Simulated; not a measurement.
## What a change does: single-point calculation on Yb3Br3F

System: Yb3Br3F (7 atoms in the cell).
Method of run 1: DFT, PBE, plane waves, PAW, no spin polarisation.

The structure was made by a generator, so it may or may not be a known phase. Text and figures count atoms from 1; the logs count them from 0 in places.

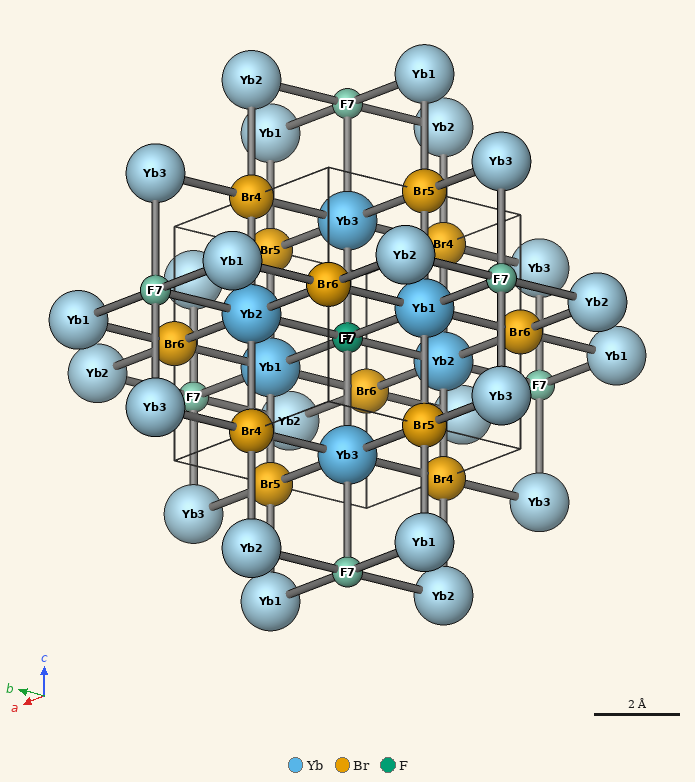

Figure 1. The structure as given in the input (ball-and-stick view of the cell of the calculation, seen at an oblique angle; neighbours outside the cell are drawn fainter; atoms are numbered from 1 in the order of the input).

**Input file, run 1**
```yaml
crystal:
  lattice:
    - [5.8213356482, 0.0, 0.0]
    - [0.0, 5.8213356482, 0.0]
    - [0.0, 0.0, 5.8213356482]
  atoms:
    - { symbol: Yb, position: [0.0, 0.5, 0.5] }
    - { symbol: Yb, position: [0.5, 0.0, 0.5] }
    - { symbol: Yb, position: [0.5, 0.5, 0.0] }
    - { symbol: Br, position: [0.5, 0.0, 0.0] }
    - { symbol: Br, position: [0.0, 0.5, 0.0] }
    - { symbol: Br, position: [0.0, 0.0, 0.5] }
    - { symbol: F, position: [0.5, 0.5, 0.5] }
basis:
  ecutwfc: 420
  xc_grid: 2
kpoints:
  mp_grid: { grid: [6, 6, 6] }
hamiltonian:
  xc: pbe
scf:
  occupations: { method: gaussian, width: 0.1 }
output:
  forces: true
  eigenvalues: true
  stress: true
```

Launched with:
```bash
dft run input.yaml --threads 1 --pin off --max-ram 2048MiB --backend cpu --events-out ev --progress --plain --runs-dir out
```

Hardware: 1 thread of Arm Neoverse V2, 24 GiB of memory available, shared host.

**Output, shortened to warnings, some set-up lines, iterations and results (run 1)**
```
Basis set: ecut = 420 eV, 3887 PW (Γ), exchange–correlation on 80×80×80 points (8 copies of the dense FFT grid, shifted against one another)
Symmetry: 48 space group operations
k-points: 20 of 216
Initial density: superposition of atomic densities (neutral atoms: chi_scale 0, normalization atom), corrected by the library's trained network
[...]
SCF iter   1: F=—  HF=-50551.506767 eV  |F-HF|=—  |Δ(HF+E_count)|=         —  Δρ=3.91e-3  dr2=3.18e-2  ethr=1.77e-3  ⟨swp⟩=8.5  Hψ=5200  notcnv=0
SCF iter   2: F=—  HF=-50551.527526 eV  |F-HF|=—  |Δ(HF+E_count)|=   2.08e-2  Δρ=1.15e-2  dr2=1.96e-1  ethr=3.18e-5  ⟨swp⟩=3.1  Hψ=3584  notcnv=0  defer=66
SCF iter   3: F=—  HF=-50551.472151 eV  |F-HF|=—  |Δ(HF+E_count)|=   5.54e-2  Δρ=4.51e-3  dr2=3.20e-2  ethr=3.18e-5  ⟨swp⟩=3.0  Hψ=2760  notcnv=0  defer=66
SCF iter   4: F=—  HF=-50551.463009 eV  |F-HF|=—  |Δ(HF+E_count)|=   9.14e-3  Δρ=6.79e-4  dr2=8.28e-4  ethr=3.18e-5  ⟨swp⟩=2.0  Hψ=1922  notcnv=0  defer=3
SCF iter   5: F=—  HF=-50551.463020 eV  |F-HF|=—  |Δ(HF+E_count)|=   1.04e-5  Δρ=2.67e-4  dr2=2.23e-4  ethr=8.28e-7  ⟨swp⟩=2.0  Hψ=2139  notcnv=0  defer=3
SCF iter   6: F=—  HF=-50551.463032 eV  |F-HF|=—  |Δ(HF+E_count)|=   1.18e-5  Δρ=8.43e-5  dr2=2.48e-5  ethr=2.23e-7  ⟨swp⟩=2.2  Hψ=1923  notcnv=0  defer=3
SCF iter   7: F=—  HF=-50551.462780 eV  |F-HF|=—  |Δ(HF+E_count)|=   2.51e-4  Δρ=7.74e-5  dr2=1.11e-5  ethr=2.48e-8  ⟨swp⟩=2.0  Hψ=1962  notcnv=0  defer=3
SCF iter   8: F=—  HF=-50551.462781 eV  |F-HF|=—  |Δ(HF+E_count)|=   2.93e-7  Δρ=2.92e-5  dr2=1.26e-6  ethr=1.11e-8  ⟨swp⟩=2.0  Hψ=1959  notcnv=0  defer=3
SCF iter   9: F=-50551.462780 eV  HF=-50551.462781 eV  |F-HF|=5.88e-8  |Δ(HF+E_count)|=   6.45e-8  Δρ=7.60e-6  dr2=8.58e-8  ethr=1.00e-10  ⟨swp⟩=11.2  Hψ=7166  notcnv=0
SCF 1 converged in 9 iterations: F = -50551.462780 eV  dr2 = 8.58e-8
SCF converged after 9 iterations
Free energy (F): -50551.462780 eV
Harris-Foulkes:  -50551.462781 eV  (|F-HF|=5.88e-8)
Internal energy: -50551.437057 eV  (E = F + TS)
E sigma→0 (E₀):  -50551.449919 eV
Entropy (-TS):   -0.025723 eV (-3.675 meV/atom)
Fermi energy:    9.767695 eV
--- Per-component energies (eV) ---
  E_band       = -126.457732
  E_kinetic    = 1663.550470
  E_local      = -22594.653686  (includes V_loc(G=0)·N_el)
  E_nonlocal   = 1964.764598
  E_hartree    = 9817.950164
  E_xc         = -1360.910113
  E_vxc        = -1020.123729  (∫ρ·V_xc dr)
  E_paw        = -29018.391544  (= ΣΔE_a)
  E_vpaw       = 224.154269  (= ΣTr[D̂ρ^β])
  E_aug_tail   = 0.002031  (compensation charges beyond the density's cutoff)
  E_ewald      = -11023.748976
  E_smearing   = -0.025723  (= −TS)
  E_closure    = -0.000000  (closes the sum)
  Σ components = -50551.462780   (vs F -50551.462780, Δ=0.00e0)
--- Forces (eV/Å), atoms counted from 1 ---
  atom   1  Yb     0.00000000    -0.00000000     0.00000000
  atom   2  Yb     0.00000000    -0.00000000     0.00000000
  atom   3  Yb     0.00000000    -0.00000000     0.00000000
  atom   4  Br    -0.00000000    -0.00000000    -0.00000000
  atom   5  Br     0.00000000     0.00000000    -0.00000000
  atom   6  Br     0.00000000     0.00000000     0.00000000
  atom   7  F      0.00000000    -0.00000000    -0.00000000
  max |Σ_I F_I| component: 1.53e-28 eV/Å
--- Stress (GPa, compression-positive) ---
        0.028430       0.000000       0.000000
        0.000000       0.028430       0.000000
        0.000000       0.000000       0.028430
  P = ⅓ Tr σ = 0.0284 GPa (0.284 kbar)
```

The input of run 2 differs as follows (lines with − go, lines with + come):
```diff
+  symmetry: { detect: false }
-  xc_grid: 2
```

Predict how the results change.

The energy doesn't change within 0.01 meV per atom. The SCF takes 12 iterations against 9. The irreducible k-points go from 20 to 112. On the same kind of shared host run 2 took about 12 times as long.

**Output, shortened to warnings, some set-up lines, iterations and results (run 2)**
```
Basis set: ecut = 420 eV, 3887 PW (Γ), exchange–correlation on 80×80×80 points (8 copies of the dense FFT grid, shifted against one another)
Symmetry: 1 space group operations
k-points: 112 of 216 (time reversal used)
Initial density: superposition of atomic densities (neutral atoms: chi_scale 0, normalization atom), corrected by the library's trained network
[...]
SCF iter   1: F=—  HF=-50551.506369 eV  |F-HF|=—  |Δ(HF+E_count)|=         —  Δρ=3.90e-3  dr2=3.17e-2  ethr=1.77e-3  ⟨swp⟩=8.6  Hψ=29256  notcnv=0
SCF iter   2: F=—  HF=-50551.526787 eV  |F-HF|=—  |Δ(HF+E_count)|=   2.04e-2  Δρ=1.14e-2  dr2=1.94e-1  ethr=3.17e-5  ⟨swp⟩=3.1  Hψ=19985  notcnv=0  defer=390
SCF iter   3: F=—  HF=-50551.472214 eV  |F-HF|=—  |Δ(HF+E_count)|=   5.46e-2  Δρ=4.52e-3  dr2=3.22e-2  ethr=3.17e-5  ⟨swp⟩=3.0  Hψ=15546  notcnv=0  defer=390
SCF iter   4: F=—  HF=-50551.463019 eV  |F-HF|=—  |Δ(HF+E_count)|=   9.19e-3  Δρ=6.87e-4  dr2=8.47e-4  ethr=3.17e-5  ⟨swp⟩=2.0  Hψ=10784  notcnv=0  defer=9
SCF iter   5: F=—  HF=-50551.463023 eV  |F-HF|=—  |Δ(HF+E_count)|=   4.35e-6  Δρ=2.67e-4  dr2=2.24e-4  ethr=8.47e-7  ⟨swp⟩=2.0  Hψ=11944  notcnv=0  defer=9
SCF iter   6: F=—  HF=-50551.463034 eV  |F-HF|=—  |Δ(HF+E_count)|=   1.02e-5  Δρ=8.53e-5  dr2=2.53e-5  ethr=2.24e-7  ⟨swp⟩=2.1  Hψ=10846  notcnv=0  defer=9
SCF iter   7: F=—  HF=-50551.462781 eV  |F-HF|=—  |Δ(HF+E_count)|=   2.53e-4  Δρ=8.83e-5  dr2=1.41e-5  ethr=2.53e-8  ⟨swp⟩=2.0  Hψ=11522  notcnv=0  defer=9
SCF iter   8: F=—  HF=-50551.462805 eV  |F-HF|=—  |Δ(HF+E_count)|=   2.39e-5  Δρ=2.42e-4  dr2=1.01e-4  ethr=1.41e-8  ⟨swp⟩=3.0  Hψ=14018  notcnv=0  defer=9  recentre
SCF iter   9: F=—  HF=-50551.462781 eV  |F-HF|=—  |Δ(HF+E_count)|=   2.44e-5  Δρ=3.29e-5  dr2=1.36e-6  ethr=1.41e-8  ⟨swp⟩=2.9  Hψ=12946  notcnv=0  defer=9
SCF iter  10: F=—  HF=-50551.462781 eV  |F-HF|=—  |Δ(HF+E_count)|=   3.84e-8  Δρ=9.36e-6  dr2=1.43e-7  ethr=1.36e-9  ⟨swp⟩=2.0  Hψ=11866  notcnv=0  defer=9
SCF iter  11: F=—  HF=-50551.462781 eV  |F-HF|=—  |Δ(HF+E_count)|=   3.03e-8  Δρ=8.34e-6  dr2=1.21e-7  ethr=1.00e-10  ⟨swp⟩=12.9  Hψ=38219  notcnv=0
SCF iter  12: F=-50551.462781 eV  HF=-50551.462781 eV  |F-HF|=1.16e-10  |Δ(HF+E_count)|=   2.70e-8  Δρ=1.31e-6  dr2=3.22e-9  ethr=1.00e-10  ⟨swp⟩=3.8  Hψ=28516  notcnv=0
SCF 1 converged in 12 iterations: F = -50551.462781 eV  dr2 = 3.22e-9
SCF converged after 12 iterations
Free energy (F): -50551.462781 eV
Harris-Foulkes:  -50551.462781 eV  (|F-HF|=1.16e-10)
Internal energy: -50551.437057 eV  (E = F + TS)
E sigma→0 (E₀):  -50551.449919 eV
Entropy (-TS):   -0.025723 eV (-3.675 meV/atom)
Fermi energy:    9.767731 eV
--- Per-component energies (eV) ---
  E_band       = -126.445954
  E_kinetic    = 1663.550251
  E_local      = -22594.607953  (includes V_loc(G=0)·N_el)
  E_nonlocal   = 1964.762784
  E_hartree    = 9817.911094
  E_xc         = -1360.910386
  E_vxc        = -1020.124169  (∫ρ·V_xc dr)
  E_paw        = -29018.395901  (= ΣΔE_a)
  E_vpaw       = 224.142206  (= ΣTr[D̂ρ^β])
  E_aug_tail   = 0.002031  (compensation charges beyond the density's cutoff)
  E_ewald      = -11023.748976
  E_smearing   = -0.025723  (= −TS)
  E_closure    = -0.000000  (closes the sum)
  Σ components = -50551.462781   (vs F -50551.462781, Δ=0.00e0)
--- Forces (eV/Å), atoms counted from 1 ---
  atom   1  Yb     0.00000024     0.00001312    -0.00000132
  atom   2  Yb    -0.00000162    -0.00000851    -0.00000334
  atom   3  Yb    -0.00000416     0.00001391    -0.00000015
  atom   4  Br    -0.00000032    -0.00000433     0.00000103
  atom   5  Br     0.00000130     0.00000149     0.00000040
  atom   6  Br     0.00000051    -0.00000409    -0.00000025
  atom   7  F      0.00000064    -0.00000552     0.00000041
  max |Σ_I F_I| component: 6.07e-6 eV/Å
--- Stress (GPa, compression-positive) ---
        0.028154      -0.000000      -0.000000
       -0.000000       0.028153      -0.000000
       -0.000000      -0.000000       0.028150
  P = ⅓ Tr σ = 0.0282 GPa (0.282 kbar)
```

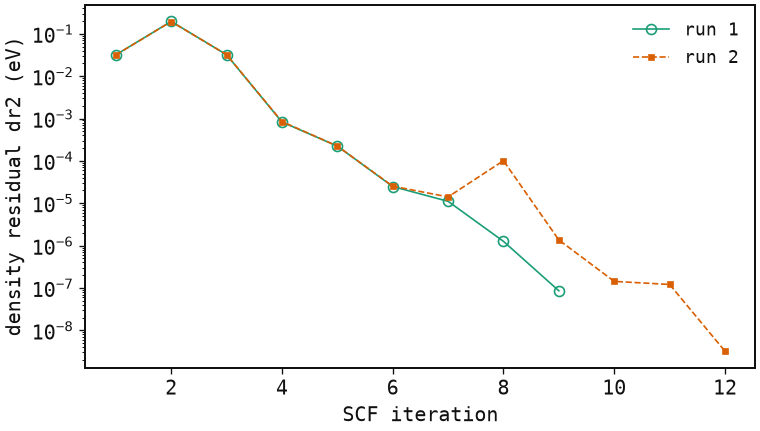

Figure 2. Convergence of the two runs: density residual dr2 against the SCF iteration. Run 1 takes 9 iterations in all, and run 2 takes 12.

**The two runs side by side**

```tsv
quantity	run 1	run 2
outcome	converged	converged
free energy per atom (eV)	−7221.6375	−7221.6375
energy per atom, smearing taken to zero (eV)	−7221.6357	−7221.6357
gap on the mesh (eV)	0.00	0.00
pressure (GPa)	0.03	0.03
largest force (eV/Å)	0.000	0.000
SCF iterations	9	12
irreducible k-points	20	112
plane waves at Γ	3887	3887
wall time (shared host)	15 s	3 min
```
